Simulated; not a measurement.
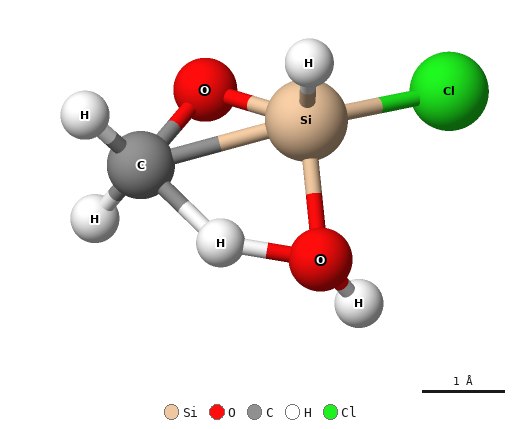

CH₅ClO₂Si (started from a transition state, displaced along its imaginary mode), before the relaxation. The picture is a ball-and-stick view, seen face on.

The calculation used an electronic-structure code, RKS PBE0-D4/def2-TZVP.

The input:
```yaml
crystal:
  periodic: [false, false, false]
  atoms:
    - {symbol: Si, position_ang: [-0.212479, 0.848225, 0.246435]}
    - {symbol: O, position_ang: [1.355114, 0.161781, 0.588754]}
    - {symbol: O, position_ang: [-0.984585, 0.155163, -0.997189]}
    - {symbol: C, position_ang: [-0.597054, -1.132355, -0.345468]}
    - {symbol: H, position_ang: [0.638805, -0.802543, 0.279426]}
    - {symbol: H, position_ang: [-0.956947, 0.913366, 1.513765]}
    - {symbol: Cl, position_ang: [0.341425, 2.737744, -0.296097]}
    - {symbol: H, position_ang: [2.109917, 0.470303, 0.059350]}
    - {symbol: H, position_ang: [-1.504906, -1.580734, 0.076917]}
    - {symbol: H, position_ang: [-0.189391, -1.770948, -1.125992]}
basis:
  gaussian: {orbitals: def2-TZVP}
hamiltonian: {xc: pbe0, dispersion: d4}
relax: {f_tol: 0.005, max_steps: 200}
```

Run as
```bash
dft run in.yaml --threads 4 --pin off --events-out ev --progress --plain --max-ram 9574MiB
```

Where does the relaxation end?

H5 moves most after the best rigid fit: 1.25 Å. By element the largest moves are H 1.25 Å, O 0.73 Å, Cl 0.42 Å, Si 0.35 Å, C 0.31 Å. Some distances before and after: O2–H5 1.240 → 3.147 Å, Si1–H5 1.858 → 3.022 Å, Si1–C4 2.103 → 2.680 Å, C4–H5 1.424 → 1.094 Å. Bonds break, among them: O2–H5 (1.24 → 3.15 Å). Among the angles between lasting bonds that change: Si1–O3–C4 84.8° → 123.6°, O2–Si1–Cl7 99.9° → 110.7°, O3–Si1–H6 116.0° → 111.8°. Among other motions, groups turn about O3–C4 by about 50°, Si1–O3 by about 20°. After 20 accepted moves (25 points after the start) the energy has fallen by 271.8 kJ/mol. The largest force component goes from 2.5 to 0.0046 eV/Å. The line search rejected the trial steps at points 8, 12, 15, 18, 19 of the run, counted from 0.

The structure at the end:

```xyz
10

Si    0.0437    1.0599    0.3695
O     1.5071    0.7409    1.0118
O    -0.4054    0.0026   -0.7808
C    -0.6028   -1.3764   -0.5410
H     0.3397   -1.8739   -0.2930
H    -0.8927    1.0628    1.5064
Cl    0.0467    2.8758   -0.5647
H     2.2852    0.8732    0.4672
H    -1.3141   -1.5439    0.2751
H    -1.0074   -1.8210   -1.4507
```

The end point in the same view:

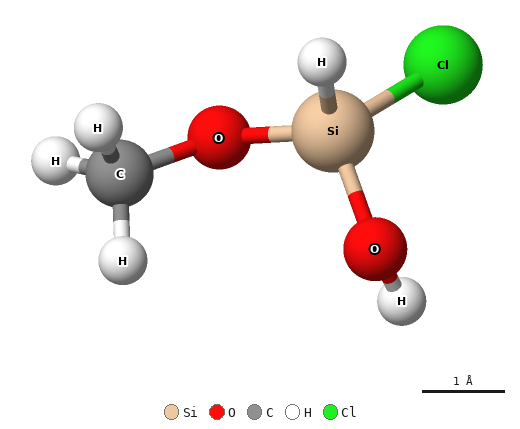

The PBE0-D4/def2-TZVP run behind this (10 atoms in its input) needed 86 s on 4 threads of Arm Neoverse V1. The host was shared, and the program was a development build.
